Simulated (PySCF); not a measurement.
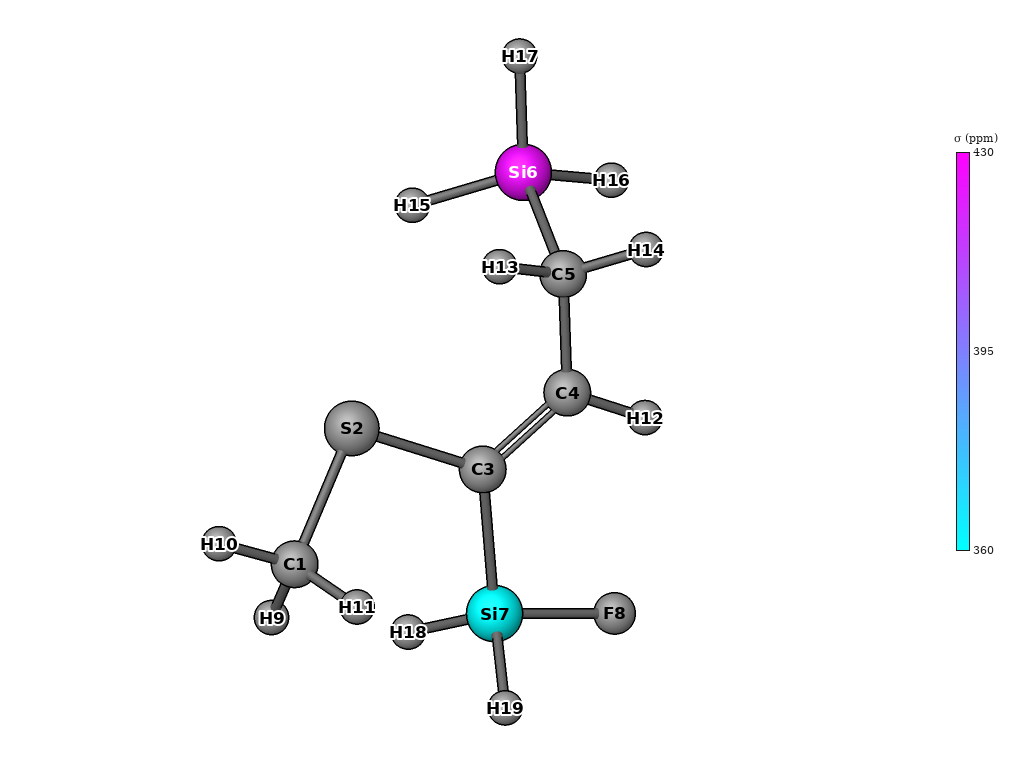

Atoms are coloured by their isotropic NMR shieldings (Si only, the others grey). Computed geometry: GFN2-xTB optimisation. No frequency run is at hand to confirm it as a minimum. Properties computed with GIAO PBE0/pcSseg-1 NMR shielding, non-relativistic, gas phase (PySCF 2.14.0).

Give the isotropic NMR shieldings of the Si atoms atom by atom.

```json
{"atom": "Si6", "σ (ppm)": "425.6"}
{"atom": "Si7", "σ (ppm)": "360.5"}
```

The geometry is semi-empirical. Around Si such bond lengths and angles can be off by a tenth of an ångström or more and by several degrees, and values that hang on the shape move with them.

Time and hardware: the PBE0/pcSseg-1 NMR shielding run behind this (19 atoms in its input) took 79 s on one thread of Arm Neoverse N1, with a peak memory of 0.94 GiB. The host was shared, so the time is rough.
